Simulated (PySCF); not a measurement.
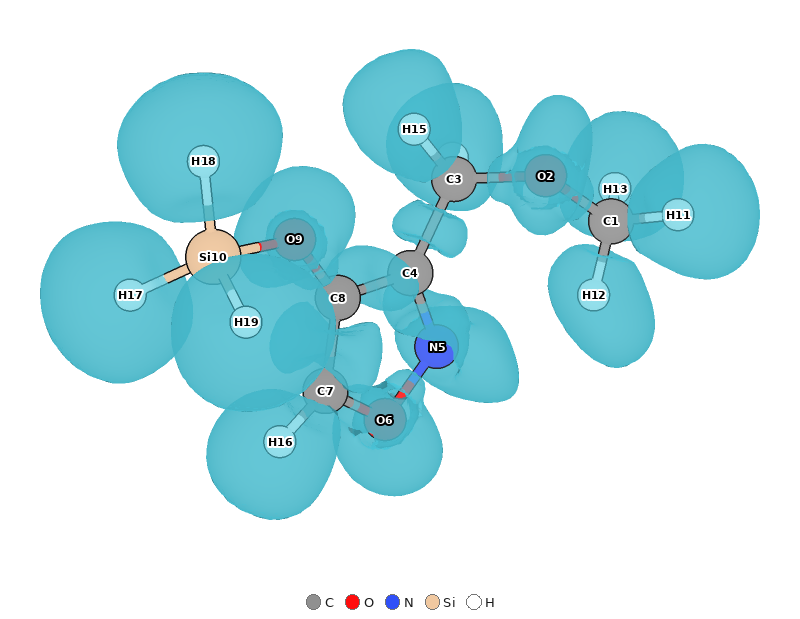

C5H9NO3Si (SMILES COCc1nocc1O[SiH3]). Isosurface of the ELF at 0.75 (cyan), seen at a tilt. Only the valence region is drawn (cores and ρ < 0.01 e/Å³ removed).

Geometry: GFN2-xTB.

The calculation used PBE0/pcSseg-1, SCF density, gas phase, non-relativistic (PySCF).

The calculation's input:

```
{"job": {"kind": "nmr", "xc": "PBE0", "basis": "pcSseg-1"}, "charge": 0, "multiplicity": 1}
C     -3.259177    -0.236480     0.425382
O     -2.155816    -1.110292     0.492856
C     -1.202077    -0.901021    -0.520222
C     -0.391511     0.339478    -0.306135
N     -0.874298     1.550388    -0.400824
O      0.112155     2.420094    -0.100304
C      1.232010     1.739971     0.185992
C      0.984481     0.399909     0.076622
O      1.783397    -0.651565     0.251683
Si     3.345341    -0.755714     0.719660
H     -3.899743    -0.491503     1.267064
H     -2.946094     0.809766     0.494973
H     -3.809211    -0.376669    -0.513214
H     -1.692115    -0.854103    -1.504873
H     -0.531270    -1.763293    -0.484043
H      2.104980     2.300970     0.448043
H      4.196990    -0.025598    -0.221186
H      3.481899    -2.199490     0.654740
H      3.510255    -0.185599     2.056651
```

Run with:

```sh
OMP_NUM_THREADS=1 python probes_run.py task.json out
```

Q: Where are the electrons localised?

A: At this value the surface marks out three regions between bonded C–C atoms (shared pairs), nine regions around hydrogen nuclei, one region on N in which the atom's valence shell and bonds are merged and three regions on O in which the atom's valence shell and bonds are merged.

Values along some short contacts:
C–N (1.31 Å): the ELF peaks at about 0.90 between the atoms (a covalent bond). C–O (1.33 Å): the ELF peaks at about 0.85 between the atoms (a shared but strongly polarised pair).

The PBE0/pcSseg-1 NMR shielding run behind this (19 atoms in its input) needed 1.7 min of wall time on one thread of Arm Neoverse N1, with a peak memory of 1.1 GiB. The host was shared with other jobs.
